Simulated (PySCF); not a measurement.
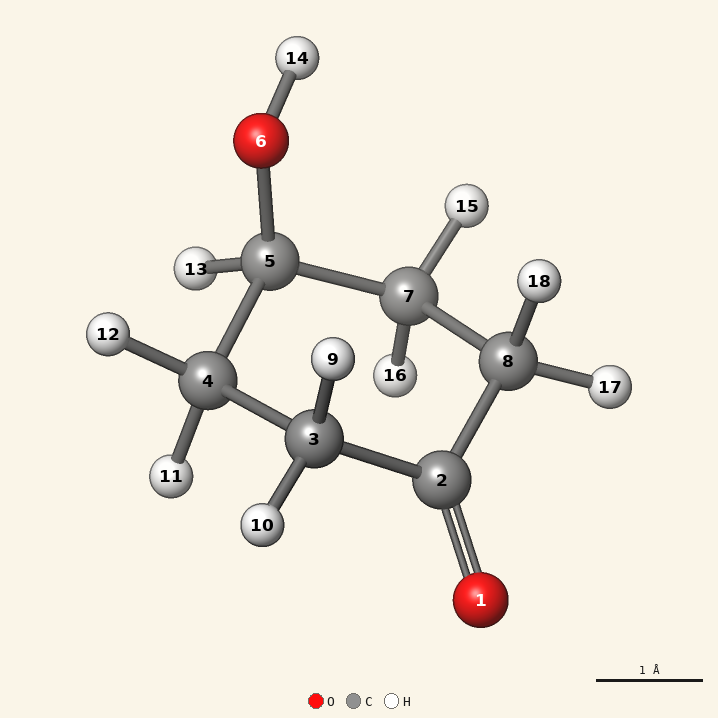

Atoms carry their numbers in the input. Geometry: a frame of a GFN2-xTB molecular-dynamics simulation, not a minimum.

Give the bond lengths. Leave out bonds to hydrogen.

```
 bond  length (Å)   order
O1–C2       1.198  double
C2–C3       1.481  single
C2–C8       1.465  single
C3–C4       1.586  single
C4–C5       1.539  single
C5–O6       1.409  single
C5–C7       1.462  single
C7–C8       1.534  single
```

Run time: the PBE0/pcSseg-1 NMR shielding run behind this (18 atoms in its input) took 30 s of wall time on one thread of Arm Neoverse V1, with a peak memory of 0.87 GiB. The host was shared, so the time is rough.
